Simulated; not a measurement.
# CH3NOSSi (SMILES [H]/N=C1/S[SiH]1O) at PBE0/def2-SVP

Aim: the vertical singlet–triplet gap of CH3NOSSi at PBE0/def2-SVP, from 2 runs. 

The results are computed with an electronic-structure code.

93 further runs of the same task are left out: 93 set aside as unsound or not needed. Runs told in other sessions of the task aren't counted.

**1. The molecule**

CH3NOSSi has 8 atoms, charge 0, and is taken as a singlet. As SMILES, `[H]/N=C1/S[SiH]1O`. The shape is that of a PBE0-D4/def2-TZVP optimisation. This is one conformer, not always the lowest.

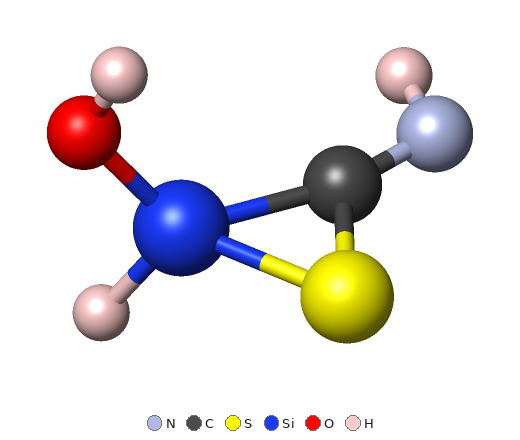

The structure, seen from a chosen angle (nitrogen light blue, carbon dark grey, sulfur yellow, silicon blue, oxygen red, hydrogen pink).

**2. The energy at PBE0/def2-SVP**

The input, molecule.yaml:

```yaml
crystal:
  periodic: [false, false, false]
  atoms:
    - symbol: N
      position_ang: [0.190900, 1.673800, 1.393300]
    - symbol: C
      position_ang: [0.219800, 0.565600, 0.811600]
    - symbol: S
      position_ang: [-0.007900, -1.092800, 1.554500]
    - symbol: Si
      position_ang: [0.323000, -0.715300, -0.484600]
    - symbol: O
      position_ang: [-0.831600, -0.972800, -1.603400]
    - symbol: H
      position_ang: [0.347300, 2.431900, 0.729100]
    - symbol: H
      position_ang: [1.597600, -1.091500, -1.118200]
    - symbol: H
      position_ang: [-1.746800, -0.856000, -1.337900]
basis:
  gaussian: {orbitals: def2-SVP}
hamiltonian: {xc: {name: PBE0}}
accuracy: high
output: {orbitals: {seedname: orbitals}}
```

Started as:

```
dft run molecule.yaml --threads 1 --pin off --max-ram 2610MiB --events-out events.jsonl --progress --plain --runs-dir runs
```

The program printed:

```text
Warning: RAYON_NUM_THREADS=1 ignored (pool sized by the plan → 1); use --threads N
Functional definition: PBE0
  name "PBE0"
  parameter a = 0.25
  parameter kappa = 0.804
  parameter beta = 0.06672455060314922
  exchange = (1 - a)*pbe_x(kappa = kappa, mu = beta*pi^2/3) + a*exact_x
  correlation = pbe_c(beta = beta)
2023 factors; integrals over basis functions are off by at most 5.1e-8 eV
mean field evaluation 1: about -23305.8443 eV, gradient 6.4e1 eV
mean field evaluation 2: about -23286.2830 eV, gradient 1.1e2 eV
mean field evaluation 4: about -23314.1536 eV, gradient 9.0e0 eV
mean field evaluation 8: about -23314.5906 eV, gradient 1.0e0 eV
mean field evaluation 16: about -23314.5935 eV, gradient 1.1e-4 eV
mean field -23314.59350613 eV, -856.7955081512 hartree, gradient 3.9e-8 eV, S^2 0.000000; 0 other end points of the search recorded, 0 dependent functions left out
reference -23314.59350845 eV, -856.7955082365 hartree; 27, 27 occupied and 66, 66 virtual orbitals, 2023 factors
Total energy: -23314.59350845 eV, -856.7955082365 hartree
```

Wall time 9.3 s (1 thread of Arm Neoverse V2, shared host); peak memory 0.33 GiB.

**3. The triplet**

The input, job.yaml:

```yaml
basis:
  gaussian: {orbitals: def2-SVP}
crystal:
  periodic: [false, false, false]
  atoms:
    - {symbol: N, position_ang: [0.190900, 1.673800, 1.393300]}
    - {symbol: C, position_ang: [0.219800, 0.565600, 0.811600]}
    - {symbol: S, position_ang: [-0.007900, -1.092800, 1.554500]}
    - {symbol: Si, position_ang: [0.323000, -0.715300, -0.484600]}
    - {symbol: O, position_ang: [-0.831600, -0.972800, -1.603400]}
    - {symbol: H, position_ang: [0.347300, 2.431900, 0.729100]}
    - {symbol: H, position_ang: [1.597600, -1.091500, -1.118200]}
    - {symbol: H, position_ang: [-1.746800, -0.856000, -1.337900]}
magnetization: {spin_polarized: true, initial_magnetization: 2}
hamiltonian: {xc: pbe0}
accuracy: high
output: {orbitals: {seedname: orbitals}}
```

Started as:

```
dft run job.yaml --threads 1 --pin off --max-ram 2610MiB --events-out events.jsonl --progress --plain --runs-dir runs
```

The program printed:

```text
Warning: RAYON_NUM_THREADS=1 ignored (pool sized by the plan → 1); use --threads N
[... 7 set-up lines as earlier in the session ...]
2023 factors; integrals over basis functions are off by at most 5.1e-8 eV
mean field evaluation 1: about -23300.2172 eV, gradient 4.8e1 eV
mean field evaluation 2: about -23250.2063 eV, gradient 1.0e2 eV
mean field evaluation 4: about -23310.1350 eV, gradient 1.2e1 eV
mean field evaluation 8: about -23310.7814 eV, gradient 7.9e-1 eV
mean field evaluation 16: about -23311.0855 eV, gradient 1.1e-1 eV
mean field evaluation 32: about -23311.0875 eV, gradient 3.7e-5 eV
mean field -23311.08747700 eV, -856.6666639570 hartree, gradient 6.8e-8 eV, S^2 2.009122; 2 other end points of the search recorded, 0 dependent functions left out
reference -23311.08747936 eV, -856.6666640439 hartree; 28, 26 occupied and 65, 67 virtual orbitals, 2023 factors
Total energy: -23311.08747936 eV, -856.6666640439 hartree
```

It took 32 s on 1 thread of Arm Neoverse V2, shared host; peak memory 0.48 GiB.

**4. What came out**

Level: PBE0/def2-SVP.

| quantity | value |
| --- | --- |
| singlet: total energy | -856.79551 Eh |
| singlet: HOMO energy | -6.86 eV |
| singlet: LUMO energy | -0.91 eV |
| singlet: HOMO–LUMO gap | 5.95 eV |
| triplet: total energy | -856.66666 Eh |
| triplet: HOMO energy (highest over α and β) | -3.33 eV |
| triplet: ⟨S²⟩ | 2.009 |
| vertical energy of the triplet above the singlet | 3.506 eV |

What this shows: At this shape the triplet lies 3.51 eV (338 kJ/mol) above the singlet.
